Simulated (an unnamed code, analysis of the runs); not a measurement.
# Scatterers in a linear Au chain, part 5 of 5

Aim: how strongly do single defects scatter electrons in this chain?

unnamed code; DFT LDA, plane waves, PAW; relaxation of a chain's period (the session's first sound run).

So far, conductance of the junction (G₀): step 5 (the open system, 14 atoms, defect Li placed at the side, bridge site) 0.947; step 8 (transmission, 13 atoms, defect two Au replaced by K, 2 periods apart) 0.00902.

### Step 11. Transmission, 13 atoms, defect one Au replaced by Zn

This step: DFT LDA, plane waves, PAW; transmission of a junction in a chain (unnamed code).

The transmission is computed for this geometry in the same way.

The input, input.yaml:

```yaml
crystal:
  lattice:
    - [7.5, 0.0, 0.0]
    - [0.0, 7.5, 0.0]
    - [0.0, 0.0, 32.1174011946]
  atoms:
    - { symbol: Au, position: [0.5, 0.5, 1.0e-10] }
    - { symbol: Au, position: [0.5, 0.5, 0.0775266321] }
    - { symbol: Au, position: [0.5, 0.5, 0.1550532641] }
    - { symbol: Au, position: [0.5, 0.5, 0.2325798956] }
    - { symbol: Au, position: [0.5, 0.5, 0.310398111] }
    - { symbol: Au, position: [0.5, 0.5, 0.3888591302] }
    - { symbol: Zn, position: [0.5, 0.5, 0.4612142362] }
    - { symbol: Au, position: [0.5, 0.5, 0.5335686439] }
    - { symbol: Au, position: [0.5, 0.5, 0.6120228616] }
    - { symbol: Au, position: [0.5, 0.5, 0.6898358888] }
    - { symbol: Au, position: [0.5, 0.5, 0.7674201041] }
    - { symbol: Au, position: [0.5, 0.5, 0.8449467361] }
    - { symbol: Au, position: [0.5, 0.5, 0.9224733681] }
kpoints:
  mp_grid: { grid: [1, 1, 4] }
scf:
  occupations: { method: fermi_dirac, width: 0.05 }
hamiltonian:
  xc: lda
output:
  transmission:
    e_range: [-2, 2]
    de: 0.035
    kmesh: [1, 1]
    reduced_basis: true
    leads: [[12, 0]]
  dos: { projected: true, e_range: [-4, 3] }
  write_potential: true
  write_density: true
  volumetric_format: npy
```

Started as:

```console
dft run input.yaml --threads 4 --pin off --max-ram 8192MiB --backend cpu --events-out ev --progress --plain --runs-dir out
```

Numbers of over 12 decimals in the logs are rounded to 6 here.

Output:

```text
[...]
Crystal: 13 atoms, lattice volume = 1806.604 Å³
Basis set: ecut = 420 eV, 35427 PW (Γ)
Bands: 144, of which v1, the nominal top of the filled ones, is band 120 counted from 1 (119 counted from 0)
Symmetry: 8 space group operations
[...]
k-points: 3 of 4 (time reversal used)
[...]
SCF iter   1: F=—  HF=-157599.118184 eV  |F-HF|=—  |Δ(HF+E_count)|=         —  Δρ=2.85e-3  dr2=2.00e-1  ethr=1.77e-3  ⟨swp⟩=7.3  Hψ=1852  notcnv=0  defer=4
[...]
SCF iter  15: F=-157599.111305 eV  HF=-157599.111305 eV  |F-HF|=3.06e-8  |Δ(HF+E_count)|=   3.15e-8  Δρ=8.79e-7  dr2=3.75e-8  ethr=4.17e-11  ⟨swp⟩=13.7  Hψ=2257  notcnv=0
SCF 1 converged in 15 iterations: F = -157599.111305 eV  dr2 = 3.75e-8
[...]
transmission: 41 of 246 steps passed
transmission: 82 of 246 steps passed
[...]
transmission: 246 of 246 steps passed
SCF converged after 15 iterations
Free energy (F): -157599.111305 eV
[...]
Internal energy: -157598.932327 eV  (E = F + TS)
E sigma→0 (E₀):  -157599.021816 eV
Entropy (-TS):   -0.178977 eV (-13.767 meV/atom)
Fermi energy:    -3.612149 eV
[...]
--- Band table (eV) ---
  k-point 0: bands = [... 116 lower, -3.8651, -3.8020, -3.6459, -3.6459, -3.4433, -3.4039, -1.7859, -1.6450, ... 20 higher]
  k-point 1: bands = [... 116 lower, -3.8454, -3.8025, -3.6804, -3.6528, -3.6528, -3.0971, -2.2310, -1.1693, ... 20 higher]
  k-point 2: bands = [... 116 lower, -3.8262, -3.8262, -3.7917, -3.6607, -3.6607, -2.7422, -2.6484, -0.6939, ... 20 higher]
--- Transmission ---
  basis      : 497 plane waves across, 41 finite elements along
  points     : 1, standing for a mesh of 1 x 1
[...]
filled         : 31.8 meV over the level at which it is neutral
    channels       : 1.000000e0 a spin
[...]
junction   : crystal 0 to crystal 0, -0.55 to 29.08 Å
    transmission   : 9.886385e-1 a spin
[...]
conductance    : 1.4300e14 S/m² at 300 K (1.4279e14 on every other energy)
[...]
resistance     : 2.9982e-3 Ω µm² beyond half of each lead's own
```

The job ended after 49 s (4 threads of Intel Xeon Platinum 8375C at 2.90GHz (Ice Lake), shared host; peak memory 3 GiB).

Numbers from this step:

```yaml
energy_at_zero_smearing: -157599.0218 eV
transmission_at_the_energy_nearest_the_fermi_level_one_spin: 0.9886
channels_at_the_energy_nearest_the_fermi_level_one_spin: 1
step_of_the_lead_s_hamiltonian: 15.9 meV
conductance_of_the_junction: 1.038 G₀
```

The transmission, one spin by energy, zero at the Fermi level:

| energy (eV) | transmission, one spin |
| --- | --- |
| -2.000 | 1.18 |
| -1.790 | 1.22 |
| -1.615 | 1.26 |
| -1.545 | 1.28 |
| -1.405 | 1.17 |
| -1.195 | 1.05 |
| -1.055 | 1.20 |
| -0.985 | 1.20 |
| -0.810 | 1.16 |
| -0.600 | 1.11 |
| -0.390 | 1.08 |
| -0.215 | 1.08 |
| -0.040 | 1.13 |
| -0.005 | 0.989 |
| 0.205 | 0.988 |
| 0.415 | 0.984 |
| 0.590 | 0.980 |
| 0.800 | 0.974 |
| 1.010 | 0.970 |
| 1.185 | 0.966 |
| 1.395 | 0.963 |
| 1.605 | 0.961 |
| 1.815 | 0.958 |

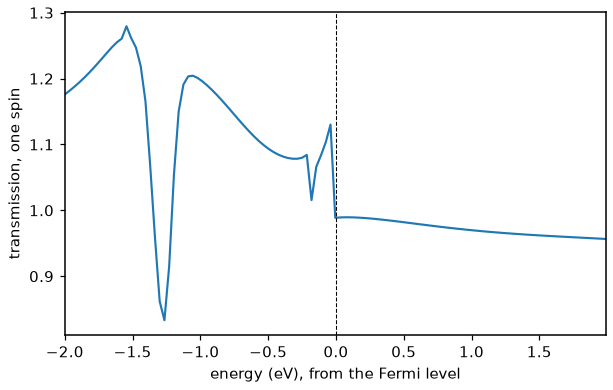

Transmission, one spin against energy.

The open channels of the lead, one spin by energy, zero at the Fermi level:

```
energy (eV)  open channels of the lead, one spin
    -2.0000                                    3
    -1.7550                                    3
    -1.5100                                    5
    -1.2650                                    6
    -0.9850                                    4
    -0.7400                                    4
    -0.4950                                    4
    -0.2500                                    4
    -0.0050                                    1
     0.2400                                    1
     0.4850                                    1
     0.7650                                    1
     1.0100                                    1
     1.2550                                    1
     1.5000                                    1
     1.7450                                    1
```

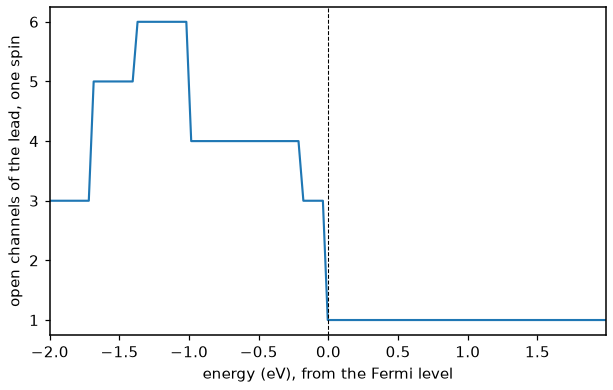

Open channels of the lead, one spin against energy.

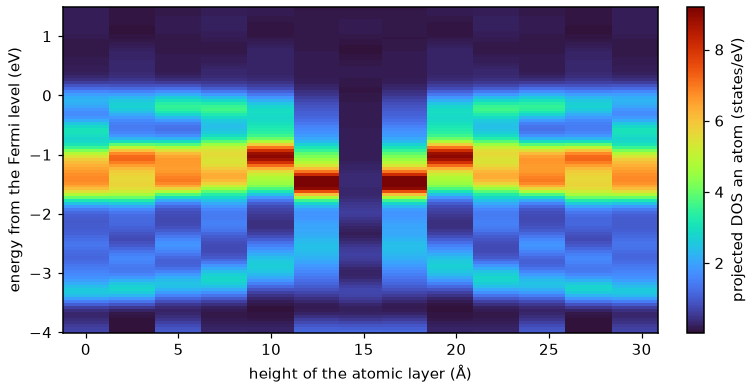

Projected DOS an atom over height of the atomic layer and energy from the Fermi level. Layers: Au Au Au Au Au Au Zn Au Au Au Au Au Au (hydrogen named only where alone); broadened by a Gaussian of 0.15 eV, since few k-points sample the long cell.

The conductance is 1.04 G₀, with 1 channel a spin open in the lead. The lead's Hamiltonian steps by 15.9 meV, which the program lets pass, though it counts in the error estimate.

### Step 12. Landauer integrals, 13 atoms

This step: Landauer integrals over the computed T(E), interpolated linearly between its energies (analysis of the runs above).

This step gave:

* conductance at 300 K, interpolated from T(E): 1.028 G₀
* thermopower at 300 K: 5.995 μV/K
* Lorenz number over L0: 1.011

T(E) held rigid; rough near sharp steps of T(E). Conductance at 300 K against shift of the leads' level:

```csv
shift of the leads' level (eV),conductance at 300 K (G₀)
-1.6,1.26
-1.4,1.13
-1.2,1.02
-1.0,1.20
-0.8,1.16
-0.6,1.11
-0.4,1.08
-0.2,1.06
0.0,1.03
0.2,0.988
0.4,0.984
0.6,0.979
0.8,0.974
1.0,0.970
1.2,0.966
1.4,0.963
1.6,0.961
```

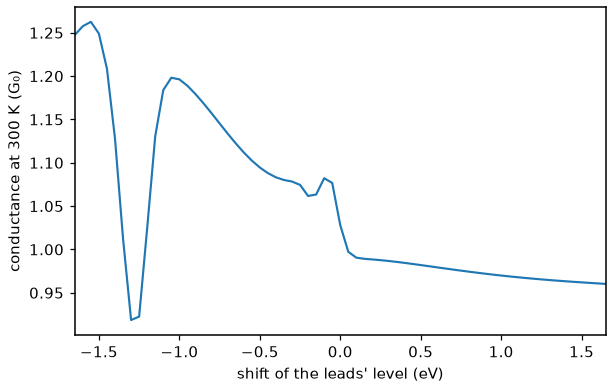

Conductance at 300 K against shift of the leads' level.

T(E) held rigid; rough near sharp steps of T(E). Thermopower at 300 K against shift of the leads' level:

```csv
shift of the leads' level (eV),thermopower at 300 K (μV/K)
-1.50,3.20
-1.25,-8.73
-1.00,0.542
-0.75,1.50
-0.50,0.972
-0.25,1.03
0.00,5.99
0.25,0.131
0.50,0.191
0.75,0.185
1.00,0.153
1.25,0.118
1.50,0.0932
```

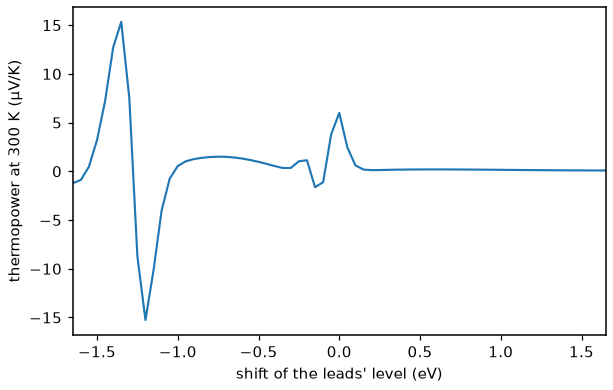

Thermopower at 300 K against shift of the leads' level.

The two levels move by half the bias each and T(E) is held rigid. The current from the zero-bias T(E) by bias:

| bias (V) | current from the zero-bias T(E) (μA) |
| --- | --- |
| 0.000 | 0 |
| 0.100 | 7.99 |
| 0.200 | 16.0 |
| 0.300 | 24.0 |
| 0.400 | 32.0 |
| 0.500 | 39.9 |
| 0.600 | 47.9 |
| 0.700 | 55.9 |
| 0.800 | 63.9 |
| 0.900 | 72.0 |
| 1.000 | 80.0 |
| 1.100 | 88.0 |
| 1.200 | 96.1 |
| 1.300 | 104 |
| 1.400 | 112 |
| 1.500 | 121 |
| 1.600 | 129 |
| 1.700 | 137 |
| 1.800 | 145 |
| 1.900 | 154 |
| 2.000 | 162 |

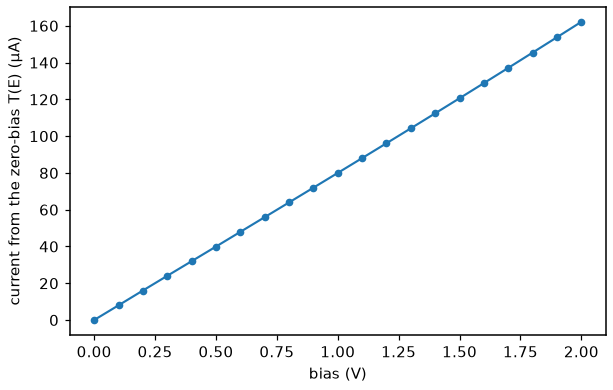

Current from the zero-bias T(E), plotted against bias.

The thermopower is 5.99 μV/K. The Lorenz ratio is 1.01, where the Wiedemann-Franz law gives 1. Moving the level by up to 0.1 eV either way gives -1.1 to 6.0 μV/K.

### Step 13. The same system on other settings

This step: DFT LDA, plane waves, PAW; transmission of a junction in a chain; changed: output.transmission.e_range = [-0.02, 0.02], output.transmission.de = 0.01, scf.max_iter = 50 (unnamed code).

System of this step: linear Au chain, Li placed at the side, bridge site. The cell holds 14 atoms: 13 Au and 1 Li. Cell: a = 7.500 Å, b = 7.500 Å, c = 32.369 Å, α = 90.0°, β = 90.0°, γ = 90.0°. Regions: held atoms, 7 atoms (7 Au); free atoms, 7 atoms (6 Au and 1 Li). Vacuum lies along a and b. The structure's axis is c.

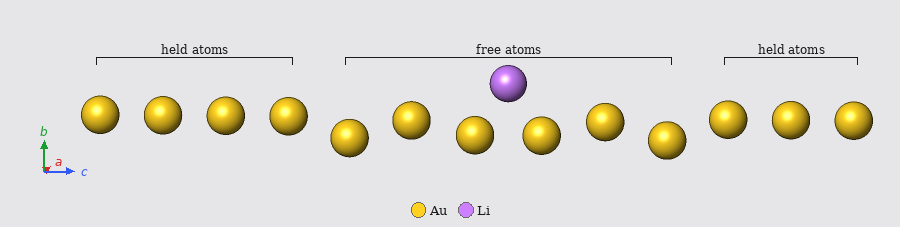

The cell of this step (gold yellow, lithium purple).

The input of the transmission run (Li placed at the side, bridge site) is made doubtful on purpose. The ELF is not written this time.

The input, input.yaml:

```yaml
crystal:
  lattice:
    - [7.5, 0.0, 0.0]
    - [0.0, 7.5, 0.0]
    - [0.0, 0.0, 32.3694011946]
  atoms:
    - { symbol: Au, position: [0.5, 0.5, 0.0] }
    - { symbol: Au, position: [0.5, 0.5, 0.076923077] }
    - { symbol: Au, position: [0.5, 0.5, 0.153846154] }
    - { symbol: Au, position: [0.5, 0.5, 0.230769231] }
    - { symbol: Au, position: [0.5, 0.3875559744, 0.3054599027] }
    - { symbol: Au, position: [0.5, 0.4830258774, 0.3813120336] }
    - { symbol: Au, position: [0.5, 0.4079366909, 0.459113842] }
    - { symbol: Au, position: [0.5, 0.4080356029, 0.5407721723] }
    - { symbol: Au, position: [0.5, 0.4823430539, 0.6186067224] }
    - { symbol: Au, position: [0.5, 0.38794029, 0.6945189426] }
    - { symbol: Au, position: [0.5, 0.5, 0.769230769] }
    - { symbol: Au, position: [0.5, 0.5, 0.846153846] }
    - { symbol: Au, position: [0.5, 0.5, 0.923076923] }
    - { symbol: Li, position: [0.5, 0.6808526686, 0.4999258489] }
kpoints:
  mp_grid: { grid: [1, 1, 4] }
scf:
  occupations: { method: fermi_dirac, width: 0.05 }
  max_iter: 50
hamiltonian:
  xc: lda
output:
  transmission:
    e_range: [-0.02, 0.02]
    de: 0.01
    kmesh: [1, 1]
    reduced_basis: true
    leads: [[12, 0]]
  dos: { projected: true, e_range: [-4, 3] }
  write_potential: true
  write_density: true
  volumetric_format: npy
```

Output:

```text
[...]
Crystal: 14 atoms, lattice volume = 1820.779 Å³
Basis set: ecut = 420 eV, 35573 PW (Γ)
Bands: 150, of which v1, the nominal top of the filled ones, is band 125 counted from 1 (124 counted from 0)
Symmetry: 2 space group operations
[...]
k-points: 3 of 4 (time reversal used)
[...]
SCF iter   1: F=—  HF=-167420.346557 eV  |F-HF|=—  |Δ(HF+E_count)|=         —  Δρ=3.81e-3  dr2=1.31e0  ethr=1.77e-3  ⟨swp⟩=8.7  Hψ=2056  notcnv=0  defer=17
[...]
SCF iter  15: F=-167420.297957 eV  HF=-167420.297957 eV  |F-HF|=8.57e-8  |Δ(HF+E_count)|=   1.47e-8  Δρ=1.62e-6  dr2=9.95e-8  ethr=4.00e-11  ⟨swp⟩=12.3  Hψ=1960  notcnv=0
SCF 1 converged in 15 iterations: F = -167420.297957 eV  dr2 = 9.95e-8
[...]
transmission: 41 of 246 steps passed
transmission: 82 of 246 steps passed
[...]
transmission: 246 of 246 steps passed
SCF converged after 15 iterations
Free energy (F): -167420.297957 eV
[...]
Internal energy: -167420.149835 eV  (E = F + TS)
E sigma→0 (E₀):  -167420.223896 eV
Entropy (-TS):   -0.148123 eV (-10.580 meV/atom)
Fermi energy:    -3.243213 eV
[...]
--- Band table (eV) ---
  k-point 0: bands = [... 121 lower, -3.5886, -3.4370, -3.3277, -3.2970, -2.9381, -2.8981, -1.4481, -1.0520, ... 21 higher]
  k-point 1: bands = [... 121 lower, -3.5702, -3.4372, -3.3286, -3.2998, -3.2143, -2.5633, -1.7449, -0.7712, ... 21 higher]
  k-point 2: bands = [... 121 lower, -3.4820, -3.4607, -3.3987, -3.3295, -3.3028, -2.1951, -2.1333, -0.5251, ... 21 higher]
--- Transmission ---
  basis      : 497 plane waves across, 41 finite elements along
  points     : 1, standing for a mesh of 1 x 1
[...]
channels       : 3.000000e0 a spin
    conductance    : none, the energies end too early or step too widely for 300 K: set another output.transmission.e_range or a lower de, or, where they end at an eighth of basis.ecutwfc, a higher one
  junction   : crystal 0 to crystal 0, 0.55 to 30.43 Å
    transmission   : 9.352783e-1 a spin
[...]
```

Wall time 25 s (4 threads); peak memory 3.1 GiB; 91 s of CPU time.

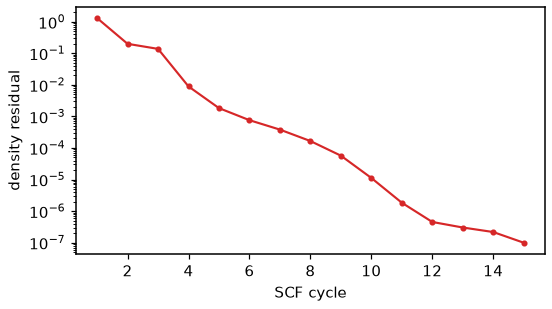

Residual by cycle in this run.

The run finished. A setting was moved off its sound value on purpose, so it serves as a test and not as the result.

The fault put into the input: a range too narrow for a conductance (output.transmission.e_range = [-0.02, 0.02] and output.transmission.de = 0.01).

### Step 14. What came out

| Property | Result |
| --- | --- |
| conductance of the perfect wire | 2.21 G₀ |
| conductance, Li placed at the side, bridge site | 0.947 G₀ |
| thermopower, Li placed at the side, bridge site | -3.41 μV/K |
| conductance, two Au replaced by K, 2 periods apart | 0.00902 G₀ |
| thermopower, two Au replaced by K, 2 periods apart | 12.4 μV/K |
| conductance, one Au replaced by Zn | 1.04 G₀ |
| thermopower, one Au replaced by Zn | 5.99 μV/K |

In words: Summed over the computed window, 53 % of the lead's open channels pass the defect; the conductance at 300 K is 0.947 G₀. With Li placed at the side, bridge site, 39 % of the conductance of that run's own lead (2.46 G₀) is left, but 43 % of the perfect wire's own run (2.21 G₀): the two leads differ, so the share is not well defined. With two Au replaced by K, 2 periods apart, 0 % of the conductance of that run's own lead (2.18 G₀) is left, so it blocks most of the current. With one Au replaced by Zn, 57 % of the conductance of that run's own lead (1.82 G₀) is left, but 47 % of the perfect wire's own run (2.21 G₀): the two leads differ, so the share is not well defined. Transport is coherent and elastic here: the atoms are frozen, so scattering by vibrations plays no part. In 1 junction run the lead taken from the cell conducts 1.82 G₀ against 2.21 G₀ for the perfect chain's own run, a sign of another magnetic state or a shifted level there. With Li placed at the side, bridge site several atoms of the wire itself moved far in the relaxation, so the changed stretch between the held leads may scatter as well as the defect. Adsorbates are named by the site where they were placed; the distances after each relaxation show where they ended. The free region is short: held atoms still bear up to 0.8 eV/Å after a relaxation. Spin-orbit coupling is left out, which matters for the bands of heavy atoms. In 1 run the program finds the step of the lead's Hamiltonian too large, so longer leads may change the transmission. One term of the program's error estimate for a conductance, of a junction or of the perfect wire, reaches 20 % in this session. The adsorbed Li moved by 0.9 Å in the relaxation, so the site named is where it was put. A cell with an odd number of electrons ran without spin; a level of the scatterer near the Fermi level could split if spin were allowed. Conductances of a perfect chain off the multiples of half a G0 come from band edges within the thermal window; the square box also splits pairs of bands that an isolated chain keeps degenerate, which moves such edges. The lead's cell of one atom keeps the chain straight and evenly spaced; a zigzag or dimerised form may lie lower.

[Logs are printed without paths, hosts, clocks, repeated set-up lines and the standing remarks that a program may print on its own settings, such as how far it seeks lower states.]

[Hosts, paths, dates, database ids (printed as entryN), source tags and the programs' standing remarks are cut or masked in the printed files.]
